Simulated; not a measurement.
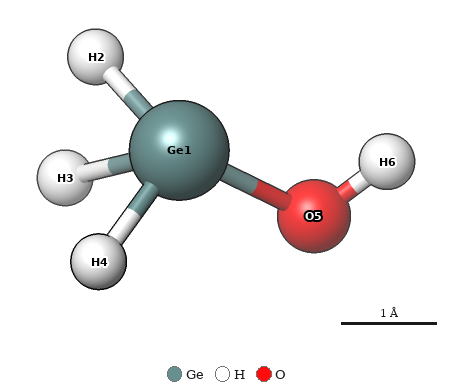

The input geometry (ball-and-stick view, seen at a tilt; atoms are numbered from 1 in the order of the input). Sticks mark near contacts. Bond lengths as drawn: Ge–H 1.55 to 1.76 Å, Ge–O 1.82 Å and H–O 0.98 Å.

**Molecular dynamics, with input and output: GeH₄O (part 1 of 3)**

- system: GeH₄O
- method: RKS PBE-D4/def2-SVP

It belongs to a series of runs on one base structure; here: dynamics from the highest image of the converged band. Figures and captions count atoms from 1; the log counts them from 0 in places.

### Input file
```yaml
crystal:
  periodic: [false, false, false]
  atoms:
    - { symbol: Ge, position_ang: [-0.329912, 0.052227, 0.455157] }
    - { symbol: H, position_ang: [0.927132, -0.011764, 1.403449] }
    - { symbol: H, position_ang: [1.398442, 0.150183, 0.125429] }
    - { symbol: H, position_ang: [-0.21016, 1.218895, -0.561001] }
    - { symbol: O, position_ang: [-0.634474, -1.485016, -0.465554] }
    - { symbol: H, position_ang: [-1.267127, -2.014027, 0.05502] }
basis:
  gaussian: { orbitals: def2-SVP }
hamiltonian:
  xc: pbe
  dispersion: d4
md:
  timestep: 0.5
  n_steps: 200
  ensemble: nve
  temperature: 300.0
  initial_velocities: maxwell_boltzmann
  seed: 4313
```

Run as:
```bash
dft run input.yaml --threads 1 --pin off --max-ram 2048MiB --backend cpu --events-out ev --progress --plain --runs-dir out
```

### Output
```
Engine: dft, aarch64-unknown-linux-gnu
Functional definition: PBE
  parameter kappa = 0.804
  parameter beta = 0.06672455060314922
  exchange = pbe_x(kappa = kappa, mu = beta*pi^2/3)
  correlation = pbe_c(beta = beta)
726 factors; their error is unknown
mean field evaluation 1: about -58602.9483 eV, gradient 5.7e1 eV
mean field evaluation 2: about -58522.6785 eV, gradient 1.7e2 eV
mean field evaluation 4: about -58606.4712 eV, gradient 2.3e1 eV
mean field evaluation 8: about -58608.6068 eV, gradient 1.1e-1 eV
mean field evaluation 16: about -58608.5683 eV, gradient 2.1e-4 eV
mean field -58608.56828933 eV, -2153.8251583183 hartree, gradient 2.9e-5 eV, S^2 0.000000; 0 other end points of the search recorded, 0 dependent functions left out
the calculation of the forces begins
reference -58608.56831805 eV, -2153.8251593739 hartree; 22, 22 occupied and 44, 44 virtual orbitals, 726 factors
md step     0: t =     0.00 fs  T =   300.0 K  F+E_penalty+E_count = -58608.63655986 eV  E_kin = 0.155112 eV  conserved = -58608.48144787 eV  (27 SCF iters)
these checks for a lower state are left out or cut short: starts, cluster_reference, orbital_swaps, neighbouring_geometries, increment
726 factors; their error is unknown
mean field -58608.56254846 eV, -2153.8249473455 hartree, gradient 1.5e-5 eV, S^2 0.000000; 0 other end points of the search recorded, 0 dependent functions left out
the calculation of the forces begins
reference -58608.56257709 eV, -2153.8249483976 hartree; 22, 22 occupied and 44, 44 virtual orbitals, 726 factors
md step     1: t =     0.50 fs  T =   289.3 K  F+E_penalty+E_count = -58608.63093610 eV  E_kin = 0.149567 eV  conserved = -58608.48136860 eV  (30 SCF iters)
[... from here on the SCF iterations and repeated set-up lines of each step are left out, up to the last step ...]
md step     2: t =     1.00 fs  T =   260.6 K  F+E_penalty+E_count = -58608.61576782 eV  E_kin = 0.134730 eV  conserved = -58608.48103769 eV  (29 SCF iters)
md step     3: t =     1.50 fs  T =   223.9 K  F+E_penalty+E_count = -58608.59634250 eV  E_kin = 0.115743 eV  conserved = -58608.48059998 eV  (30 SCF iters)
md step     4: t =     2.00 fs  T =   191.8 K  F+E_penalty+E_count = -58608.57946011 eV  E_kin = 0.099165 eV  conserved = -58608.48029509 eV  (30 SCF iters)
md step     5: t =     2.50 fs  T =   173.2 K  F+E_penalty+E_count = -58608.56983194 eV  E_kin = 0.089547 eV  conserved = -58608.48028446 eV  (29 SCF iters)
md step     6: t =     3.00 fs  T =   168.6 K  F+E_penalty+E_count = -58608.56769653 eV  E_kin = 0.087178 eV  conserved = -58608.48051865 eV  (30 SCF iters)
md step     7: t =     3.50 fs  T =   171.6 K  F+E_penalty+E_count = -58608.56952192 eV  E_kin = 0.088726 eV  conserved = -58608.48079585 eV  (30 SCF iters)
md step     8: t =     4.00 fs  T =   174.2 K  F+E_penalty+E_count = -58608.57098603 eV  E_kin = 0.090049 eV  conserved = -58608.48093679 eV  (30 SCF iters)
md step     9: t =     4.50 fs  T =   171.8 K  F+E_penalty+E_count = -58608.56972555 eV  E_kin = 0.088832 eV  conserved = -58608.48089342 eV  (30 SCF iters)
md step    10: t =     5.00 fs  T =   165.3 K  F+E_penalty+E_count = -58608.56619069 eV  E_kin = 0.085462 eV  conserved = -58608.48072890 eV  (28 SCF iters)
md step    11: t =     5.50 fs  T =   159.1 K  F+E_penalty+E_count = -58608.56277992 eV  E_kin = 0.082238 eV  conserved = -58608.48054168 eV  (29 SCF iters)
md step    12: t =     6.00 fs  T =   158.4 K  F+E_penalty+E_count = -58608.56233347 eV  E_kin = 0.081921 eV  conserved = -58608.48041258 eV  (28 SCF iters)
md step    13: t =     6.50 fs  T =   167.2 K  F+E_penalty+E_count = -58608.56684339 eV  E_kin = 0.086459 eV  conserved = -58608.48038480 eV  (28 SCF iters)
md step    14: t =     7.00 fs  T =   186.1 K  F+E_penalty+E_count = -58608.57671530 eV  E_kin = 0.096246 eV  conserved = -58608.48046911 eV  (28 SCF iters)
md step    15: t =     7.50 fs  T =   212.6 K  F+E_penalty+E_count = -58608.59057826 eV  E_kin = 0.109931 eV  conserved = -58608.48064706 eV  (28 SCF iters)
md step    16: t =     8.00 fs  T =   241.3 K  F+E_penalty+E_count = -58608.60560477 eV  E_kin = 0.124737 eV  conserved = -58608.48086747 eV  (28 SCF iters)
md step    17: t =     8.50 fs  T =   265.6 K  F+E_penalty+E_count = -58608.61837096 eV  E_kin = 0.137326 eV  conserved = -58608.48104472 eV  (28 SCF iters)
md step    18: t =     9.00 fs  T =   280.8 K  F+E_penalty+E_count = -58608.62625302 eV  E_kin = 0.145181 eV  conserved = -58608.48107156 eV  (27 SCF iters)
md step    19: t =     9.50 fs  T =   286.6 K  F+E_penalty+E_count = -58608.62907928 eV  E_kin = 0.148208 eV  conserved = -58608.48087110 eV  (30 SCF iters)
md step    20: t =    10.00 fs  T =   289.6 K  F+E_penalty+E_count = -58608.63021890 eV  E_kin = 0.149745 eV  conserved = -58608.48047354 eV  (30 SCF iters)
md step    21: t =    10.50 fs  T =   301.6 K  F+E_penalty+E_count = -58608.63598442 eV  E_kin = 0.155929 eV  conserved = -58608.48005512 eV  (29 SCF iters)
md step    22: t =    11.00 fs  T =   334.7 K  F+E_penalty+E_count = -58608.65290423 eV  E_kin = 0.173058 eV  conserved = -58608.47984666 eV  (28 SCF iters)
md step    23: t =    11.50 fs  T =   395.1 K  F+E_penalty+E_count = -58608.68424383 eV  E_kin = 0.204281 eV  conserved = -58608.47996263 eV  (26 SCF iters, 3 dispersion substeps)
md step    24: t =    12.00 fs  T =   479.7 K  F+E_penalty+E_count = -58608.72833886 eV  E_kin = 0.248041 eV  conserved = -58608.48029739 eV  (27 SCF iters, 3 dispersion substeps)
md step    25: t =    12.50 fs  T =   579.3 K  F+E_penalty+E_count = -58608.78014269 eV  E_kin = 0.299518 eV  conserved = -58608.48062440 eV  (27 SCF iters, 3 dispersion substeps)
md step    26: t =    13.00 fs  T =   684.3 K  F+E_penalty+E_count = -58608.83460539 eV  E_kin = 0.353832 eV  conserved = -58608.48077327 eV  (25 SCF iters, 3 dispersion substeps)
md step    27: t =    13.50 fs  T =   790.3 K  F+E_penalty+E_count = -58608.88931093 eV  E_kin = 0.408591 eV  conserved = -58608.48072004 eV  (26 SCF iters, 3 dispersion substeps)
md step    28: t =    14.00 fs  T =   898.3 K  F+E_penalty+E_count = -58608.94500487 eV  E_kin = 0.464462 eV  conserved = -58608.48054278 eV  (25 SCF iters, 3 dispersion substeps)
md step    29: t =    14.50 fs  T =  1013.7 K  F+E_penalty+E_count = -58609.00447732 eV  E_kin = 0.524129 eV  conserved = -58608.48034835 eV  (25 SCF iters, 3 dispersion substeps)
md step    30: t =    15.00 fs  T =  1142.5 K  F+E_penalty+E_count = -58609.07092084 eV  E_kin = 0.590702 eV  conserved = -58608.48021900 eV  (24 SCF iters, 3 dispersion substeps)
md step    31: t =    15.50 fs  T =  1288.9 K  F+E_penalty+E_count = -58609.14659621 eV  E_kin = 0.666398 eV  conserved = -58608.48019793 eV  (24 SCF iters, 3 dispersion substeps)
md step    32: t =    16.00 fs  T =  1454.0 K  F+E_penalty+E_count = -58609.23209178 eV  E_kin = 0.751798 eV  conserved = -58608.48029362 eV  (24 SCF iters, 3 dispersion substeps)
md step    33: t =    16.50 fs  T =  1635.6 K  F+E_penalty+E_count = -58609.32615666 eV  E_kin = 0.845670 eV  conserved = -58608.48048676 eV  (24 SCF iters, 3 dispersion substeps)
md step    34: t =    17.00 fs  T =  1828.3 K  F+E_penalty+E_count = -58609.42602782 eV  E_kin = 0.945298 eV  conserved = -58608.48072991 eV  (24 SCF iters, 3 dispersion substeps)
md step    35: t =    17.50 fs  T =  2025.5 K  F+E_penalty+E_count = -58609.52822783 eV  E_kin = 1.047280 eV  conserved = -58608.48094776 eV  (24 SCF iters, 3 dispersion substeps)
md step    36: t =    18.00 fs  T =  2221.7 K  F+E_penalty+E_count = -58609.62978325 eV  E_kin = 1.148728 eV  conserved = -58608.48105488 eV  (24 SCF iters, 3 dispersion substeps)
md step    37: t =    18.50 fs  T =  2414.8 K  F+E_penalty+E_count = -58609.72955732 eV  E_kin = 1.248556 eV  conserved = -58608.48100128 eV  (24 SCF iters, 3 dispersion substeps)
md step    38: t =    19.00 fs  T =  2607.4 K  F+E_penalty+E_count = -58609.82896232 eV  E_kin = 1.348126 eV  conserved = -58608.48083603 eV  (24 SCF iters, 3 dispersion substeps)
md step    39: t =    19.50 fs  T =  2805.2 K  F+E_penalty+E_count = -58609.93111406 eV  E_kin = 1.450383 eV  conserved = -58608.48073074 eV  (24 SCF iters, 3 dispersion substeps)
md step    40: t =    20.00 fs  T =  3011.9 K  F+E_penalty+E_count = -58610.03818486 eV  E_kin = 1.557294 eV  conserved = -58608.48089062 eV  (26 SCF iters, 3 dispersion substeps)
md step    41: t =    20.50 fs  T =  3224.1 K  F+E_penalty+E_count = -58610.14835138 eV  E_kin = 1.666967 eV  conserved = -58608.48138478 eV  (24 SCF iters, 3 dispersion substeps)
md step    42: t =    21.00 fs  T =  3428.6 K  F+E_penalty+E_count = -58610.25478140 eV  E_kin = 1.772717 eV  conserved = -58608.48206441 eV  (24 SCF iters, 3 dispersion substeps)
md step    43: t =    21.50 fs  T =  3607.3 K  F+E_penalty+E_count = -58610.34780328 eV  E_kin = 1.865132 eV  conserved = -58608.48267168 eV  (23 SCF iters, 3 dispersion substeps)
md step    44: t =    22.00 fs  T =  3743.9 K  F+E_penalty+E_count = -58610.41875644 eV  E_kin = 1.935748 eV  conserved = -58608.48300848 eV  (23 SCF iters, 3 dispersion substeps)
md step    45: t =    22.50 fs  T =  3829.4 K  F+E_penalty+E_count = -58610.46297840 eV  E_kin = 1.979942 eV  conserved = -58608.48303656 eV  (24 SCF iters, 3 dispersion substeps)
md step    46: t =    23.00 fs  T =  3863.7 K  F+E_penalty+E_count = -58610.48050865 eV  E_kin = 1.997672 eV  conserved = -58608.48283645 eV  (24 SCF iters, 3 dispersion substeps)
md step    47: t =    23.50 fs  T =  3853.5 K  F+E_penalty+E_count = -58610.47493739 eV  E_kin = 1.992409 eV  conserved = -58608.48252878 eV  (23 SCF iters, 3 dispersion substeps)
md step    48: t =    24.00 fs  T =  3808.8 K  F+E_penalty+E_count = -58610.45152093 eV  E_kin = 1.969296 eV  conserved = -58608.48222500 eV  (24 SCF iters, 3 dispersion substeps)
md step    49: t =    24.50 fs  T =  3739.4 K  F+E_penalty+E_count = -58610.41541053 eV  E_kin = 1.933409 eV  conserved = -58608.48200165 eV  (24 SCF iters, 3 dispersion substeps)
md step    50: t =    25.00 fs  T =  3652.5 K  F+E_penalty+E_count = -58610.37040817 eV  E_kin = 1.888511 eV  conserved = -58608.48189746 eV  (24 SCF iters, 3 dispersion substeps)
md step    51: t =    25.50 fs  T =  3551.8 K  F+E_penalty+E_count = -58610.31833768 eV  E_kin = 1.836423 eV  conserved = -58608.48191433 eV  (23 SCF iters, 3 dispersion substeps)
md step    52: t =    26.00 fs  T =  3437.0 K  F+E_penalty+E_count = -58610.25905902 eV  E_kin = 1.777048 eV  conserved = -58608.48201145 eV  (23 SCF iters, 3 dispersion substeps)
md step    53: t =    26.50 fs  T =  3305.5 K  F+E_penalty+E_count = -58610.19119139 eV  E_kin = 1.709088 eV  conserved = -58608.48210357 eV  (24 SCF iters, 3 dispersion substeps)
md step    54: t =    27.00 fs  T =  3155.3 K  F+E_penalty+E_count = -58610.11350735 eV  E_kin = 1.631427 eV  conserved = -58608.48208031 eV  (24 SCF iters, 3 dispersion substeps)
md step    55: t =    27.50 fs  T =  2987.7 K  F+E_penalty+E_count = -58610.02664063 eV  E_kin = 1.544781 eV  conserved = -58608.48185970 eV  (24 SCF iters, 3 dispersion substeps)
md step    56: t =    28.00 fs  T =  2809.8 K  F+E_penalty+E_count = -58609.93425278 eV  E_kin = 1.452785 eV  conserved = -58608.48146768 eV  (24 SCF iters, 3 dispersion substeps)
md step    57: t =    28.50 fs  T =  2633.1 K  F+E_penalty+E_count = -58609.84251201 eV  E_kin = 1.361439 eV  conserved = -58608.48107350 eV  (24 SCF iters, 3 dispersion substeps)
md step    58: t =    29.00 fs  T =  2469.0 K  F+E_penalty+E_count = -58609.75747159 eV  E_kin = 1.276570 eV  conserved = -58608.48090160 eV  (26 SCF iters, 3 dispersion substeps)
md step    59: t =    29.50 fs  T =  2322.3 K  F+E_penalty+E_count = -58609.68175444 eV  E_kin = 1.200707 eV  conserved = -58608.48104761 eV  (26 SCF iters, 3 dispersion substeps)
md step    60: t =    30.00 fs  T =  2189.0 K  F+E_penalty+E_count = -58609.61317110 eV  E_kin = 1.131784 eV  conserved = -58608.48138746 eV  (26 SCF iters, 3 dispersion substeps)
md step    61: t =    30.50 fs  T =  2059.6 K  F+E_penalty+E_count = -58609.54655710 eV  E_kin = 1.064873 eV  conserved = -58608.48168425 eV  (26 SCF iters, 3 dispersion substeps)
md step    62: t =    31.00 fs  T =  1925.5 K  F+E_penalty+E_count = -58609.47732204 eV  E_kin = 0.995552 eV  conserved = -58608.48176972 eV  (26 SCF iters, 3 dispersion substeps)
md step    63: t =    31.50 fs  T =  1784.1 K  F+E_penalty+E_count = -58609.40406175 eV  E_kin = 0.922434 eV  conserved = -58608.48162746 eV  (26 SCF iters, 3 dispersion substeps)
md step    64: t =    32.00 fs  T =  1639.3 K  F+E_penalty+E_count = -58609.32892088 eV  E_kin = 0.847571 eV  conserved = -58608.48134948 eV  (26 SCF iters, 3 dispersion substeps)
md step    65: t =    32.50 fs  T =  1499.3 K  F+E_penalty+E_count = -58609.25625096 eV  E_kin = 0.775198 eV  conserved = -58608.48105285 eV  (26 SCF iters, 3 dispersion substeps)
md step    66: t =    33.00 fs  T =  1373.2 K  F+E_penalty+E_count = -58609.19080276 eV  E_kin = 0.709976 eV  conserved = -58608.48082651 eV  (26 SCF iters, 3 dispersion substeps)
md step    67: t =    33.50 fs  T =  1268.0 K  F+E_penalty+E_count = -58609.13631513 eV  E_kin = 0.655602 eV  conserved = -58608.48071295 eV  (26 SCF iters, 3 dispersion substeps)
md step    68: t =    34.00 fs  T =  1187.7 K  F+E_penalty+E_count = -58609.09480367 eV  E_kin = 0.614089 eV  conserved = -58608.48071489 eV  (26 SCF iters, 3 dispersion substeps)
md step    69: t =    34.50 fs  T =  1132.9 K  F+E_penalty+E_count = -58609.06653332 eV  E_kin = 0.585741 eV  conserved = -58608.48079245 eV  (26 SCF iters, 3 dispersion substeps)
md step    70: t =    35.00 fs  T =  1102.0 K  F+E_penalty+E_count = -58609.05065184 eV  E_kin = 0.569784 eV  conserved = -58608.48086752 eV  (26 SCF iters, 3 dispersion substeps)
md step    71: t =    35.50 fs  T =  1093.9 K  F+E_penalty+E_count = -58609.04642661 eV  E_kin = 0.565590 eV  conserved = -58608.48083641 eV  (27 SCF iters, 3 dispersion substeps)
md step    72: t =    36.00 fs  T =  1110.7 K  F+E_penalty+E_count = -58609.05485711 eV  E_kin = 0.574252 eV  conserved = -58608.48060536 eV  (27 SCF iters, 3 dispersion substeps)
md step    73: t =    36.50 fs  T =  1160.1 K  F+E_penalty+E_count = -58609.08001103 eV  E_kin = 0.599839 eV  conserved = -58608.48017222 eV  (24 SCF iters, 3 dispersion substeps)
md step    74: t =    37.00 fs  T =  1255.6 K  F+E_penalty+E_count = -58609.12888808 eV  E_kin = 0.649187 eV  conserved = -58608.47970123 eV  (24 SCF iters, 3 dispersion substeps)
md step    75: t =    37.50 fs  T =  1410.5 K  F+E_penalty+E_count = -58609.20878405 eV  E_kin = 0.729287 eV  conserved = -58608.47949702 eV  (24 SCF iters, 3 dispersion substeps)
md step    76: t =    38.00 fs  T =  1630.2 K  F+E_penalty+E_count = -58609.32269519 eV  E_kin = 0.842876 eV  conserved = -58608.47981944 eV  (24 SCF iters, 3 dispersion substeps)
md step    77: t =    38.50 fs  T =  1904.8 K  F+E_penalty+E_count = -58609.46551677 eV  E_kin = 0.984845 eV  conserved = -58608.48067167 eV  (24 SCF iters, 3 dispersion substeps)
md step    78: t =    39.00 fs  T =  2209.3 K  F+E_penalty+E_count = -58609.62405376 eV  E_kin = 1.142273 eV  conserved = -58608.48178089 eV  (24 SCF iters, 3 dispersion substeps)
md step    79: t =    39.50 fs  T =  2511.0 K  F+E_penalty+E_count = -58609.78109938 eV  E_kin = 1.298306 eV  conserved = -58608.48279359 eV  (23 SCF iters, 3 dispersion substeps)
md step    80: t =    40.00 fs  T =  2779.9 K  F+E_penalty+E_count = -58609.92078976 eV  E_kin = 1.437314 eV  conserved = -58608.48347591 eV  (24 SCF iters, 3 dispersion substeps)
md step    81: t =    40.50 fs  T =  2994.9 K  F+E_penalty+E_count = -58610.03226270 eV  E_kin = 1.548493 eV  conserved = -58608.48376928 eV  (24 SCF iters, 3 dispersion substeps)
md step    82: t =    41.00 fs  T =  3146.6 K  F+E_penalty+E_count = -58610.11065363 eV  E_kin = 1.626912 eV  conserved = -58608.48374149 eV  (24 SCF iters, 3 dispersion substeps)
md step    83: t =    41.50 fs  T =  3235.0 K  F+E_penalty+E_count = -58610.15612200 eV  E_kin = 1.672616 eV  conserved = -58608.48350554 eV  (25 SCF iters, 3 dispersion substeps)
md step    84: t =    42.00 fs  T =  3266.4 K  F+E_penalty+E_count = -58610.17206079 eV  E_kin = 1.688879 eV  conserved = -58608.48318130 eV  (23 SCF iters, 3 dispersion substeps)
md step    85: t =    42.50 fs  T =  3250.0 K  F+E_penalty+E_count = -58610.16322316 eV  E_kin = 1.680355 eV  conserved = -58608.48286766 eV  (23 SCF iters, 3 dispersion substeps)
md step    86: t =    43.00 fs  T =  3194.3 K  F+E_penalty+E_count = -58610.13419559 eV  E_kin = 1.651572 eV  conserved = -58608.48262407 eV  (24 SCF iters, 3 dispersion substeps)
md step    87: t =    43.50 fs  T =  3106.1 K  F+E_penalty+E_count = -58610.08845935 eV  E_kin = 1.605993 eV  conserved = -58608.48246603 eV  (24 SCF iters, 3 dispersion substeps)
md step    88: t =    44.00 fs  T =  2989.7 K  F+E_penalty+E_count = -58610.02817355 eV  E_kin = 1.545820 eV  conserved = -58608.48235328 eV  (24 SCF iters, 3 dispersion substeps)
md step    89: t =    44.50 fs  T =  2848.2 K  F+E_penalty+E_count = -58609.95483124 eV  E_kin = 1.472631 eV  conserved = -58608.48220055 eV  (24 SCF iters, 3 dispersion substeps)
md step    90: t =    45.00 fs  T =  2685.9 K  F+E_penalty+E_count = -58609.87065097 eV  E_kin = 1.388734 eV  conserved = -58608.48191699 eV  (23 SCF iters, 3 dispersion substeps)
md step    91: t =    45.50 fs  T =  2511.5 K  F+E_penalty+E_count = -58609.77999610 eV  E_kin = 1.298524 eV  conserved = -58608.48147240 eV  (26 SCF iters, 3 dispersion substeps)
md step    92: t =    46.00 fs  T =  2337.9 K  F+E_penalty+E_count = -58609.68973567 eV  E_kin = 1.208780 eV  conserved = -58608.48095553 eV  (26 SCF iters, 3 dispersion substeps)
md step    93: t =    46.50 fs  T =  2180.1 K  F+E_penalty+E_count = -58609.60777884 eV  E_kin = 1.127222 eV  conserved = -58608.48055686 eV  (26 SCF iters, 3 dispersion substeps)
md step    94: t =    47.00 fs  T =  2049.6 K  F+E_penalty+E_count = -58609.54018567 eV  E_kin = 1.059744 eV  conserved = -58608.48044168 eV  (26 SCF iters, 3 dispersion substeps)
md step    95: t =    47.50 fs  T =  1949.8 K  F+E_penalty+E_count = -58609.48872108 eV  E_kin = 1.008108 eV  conserved = -58608.48061280 eV  (26 SCF iters, 3 dispersion substeps)
md step    96: t =    48.00 fs  T =  1875.9 K  F+E_penalty+E_count = -58609.45079785 eV  E_kin = 0.969890 eV  conserved = -58608.48090790 eV  (26 SCF iters, 3 dispersion substeps)
md step    97: t =    48.50 fs  T =  1819.4 K  F+E_penalty+E_count = -58609.42185340 eV  E_kin = 0.940720 eV  conserved = -58608.48113318 eV  (26 SCF iters, 3 dispersion substeps)
md step    98: t =    49.00 fs  T =  1773.7 K  F+E_penalty+E_count = -58609.39826744 eV  E_kin = 0.917076 eV  conserved = -58608.48119096 eV  (26 SCF iters, 3 dispersion substeps)
md step    99: t =    49.50 fs  T =  1736.5 K  F+E_penalty+E_count = -58609.37894074 eV  E_kin = 0.897836 eV  conserved = -58608.48110428 eV  (26 SCF iters, 3 dispersion substeps)
md step   100: t =    50.00 fs  T =  1710.0 K  F+E_penalty+E_count = -58609.36509169 eV  E_kin = 0.884129 eV  conserved = -58608.48096258 eV  (26 SCF iters, 3 dispersion substeps)
md step   101: t =    50.50 fs  T =  1698.3 K  F+E_penalty+E_count = -58609.35892964 eV  E_kin = 0.878064 eV  conserved = -58608.48086578 eV  (26 SCF iters, 3 dispersion substeps)
md step   102: t =    51.00 fs  T =  1704.2 K  F+E_penalty+E_count = -58609.36202182 eV  E_kin = 0.881133 eV  conserved = -58608.48088867 eV  (26 SCF iters, 3 dispersion substeps)
md step   103: t =    51.50 fs  T =  1727.1 K  F+E_penalty+E_count = -58609.37402739 eV  E_kin = 0.892957 eV  conserved = -58608.48107088 eV  (26 SCF iters, 3 dispersion substeps)
md step   104: t =    52.00 fs  T =  1761.4 K  F+E_penalty+E_count = -58609.39211583 eV  E_kin = 0.910702 eV  conserved = -58608.48141336 eV  (26 SCF iters, 3 dispersion substeps)
```

Run time: a run of the PBE-D4/def2-SVP dynamics calculation behind this (6 atoms in its input) took 1.9 min of wall time on one thread of Intel Xeon 6975P-C (Granite Rapids), with a peak memory of 0.12 GiB. The host was shared with other jobs. The program was a development build.
